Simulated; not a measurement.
# CHSi (doublet): inputs that go wrong at distance Si1–H3 = 4.998 Å

2 inputs are run for CHSi (doublet) as typed; the log has to tell whether the result can be used and what must change.

Program: an electronic-structure code, Gaussian basis. Level of theory: the settings change from run to run. These are calculated values, not measurements.

**1. What is computed**

The geometry derives from a PBE0/def2-TZVP stationary point (not a proven minimum). One bond is set to the value named and the two fragments are kept rigid.

3 atoms, charge 0, spin multiplicity 2.

Atoms are counted from 1 here; the program's logs count them from 0.

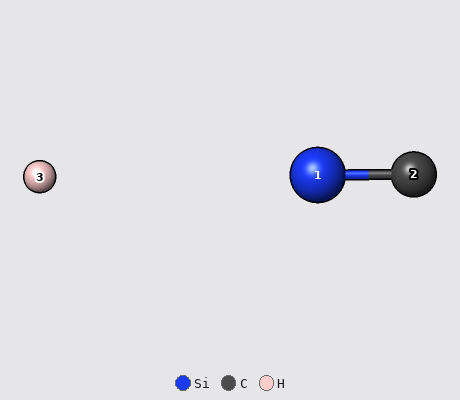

The structure; silicon blue, carbon dark grey, hydrogen pink; atoms are numbered from 1 in the order of the file.

Coordinates:

```xyz
3
charge 0, multiplicity 2
Si    0.00000    0.00000   -1.09058
C     0.00000    0.00000   -2.81685
H     0.00000    0.00000    3.90742
```

**2. Try 1**

Input file in.yaml:

```yaml
crystal:
  periodic: [false, false, false]
  atoms:
    - {symbol: Si, position_ang: [0.000000, 0.000000, -1.090577]}
    - {symbol: C, position_ang: [0.000000, 0.000000, -2.816847]}
    - {symbol: H, position_ang: [0.000000, 0.000000, 3.907423]}
basis:
  gaussian: {orbitals: STO-3G}
magnetization: {spin_polarized: false, initial_magnetization: 1}
correlation: {active_space: {window: {electrons: 3, orbitals: 3}, states: [{multiplicity: 2, weights: [1, 1]}], root: 2}}
```

Launch:

```console
> dft run in.yaml --threads 1 --pin off --events-out ev --progress --plain --max-ram 2393MiB
```

Output:

```text
Error: the active space averages no state 2, counted from zero
```

Run time: 0.03 s. Hardware: 1 thread of Arm Neoverse V1, shared host.

**Diagnosis.** The run was refused. The root asked for lies beyond the states averaged. Cure: average more states or name a lower root.

**3. Try 2**

Input file in.yaml:

```yaml
crystal:
  periodic: [false, false, false]
  atoms:
    - {symbol: Si, position_ang: [0.000000, 0.000000, -1.090577]}
    - {symbol: C, position_ang: [0.000000, 0.000000, -2.816847]}
    - {symbol: H, position_ang: [0.000000, 0.000000, 3.907423]}
basis:
  gaussian: {orbitals: 6-31G}
magnetization: {spin_polarized: false, initial_magnetization: 1}
hamiltonian: {xc: r2scan}
correlation: {method: fic_mrcisd_q, electrons: valence, active_space: {window: {electrons: 3, orbitals: 3}}}
```

Same command.

Output:

```text
Error: invalid value for `correlation.active_space`: it starts from restricted Hartree–Fock orbitals; set hamiltonian.xc: hf without magnetization.spin_polarized
```

Wall time 0.03 s (1 thread of Arm Neoverse V1, shared host).

What is wrong: The run was refused. An active space is asked on a functional's orbitals. To mend it, start from Hartree-Fock.

**4. How the runs ended**

```csv
try,level,ended,cause,time
1,"CASSCF(3,3)/STO-3G",refused,the root asked for lies beyond the states averaged,0.03 s
2,"MRCISD+Q(3,3)/6-31G",refused,an active space is asked on a functional's orbitals,0.03 s
```

2 refused.
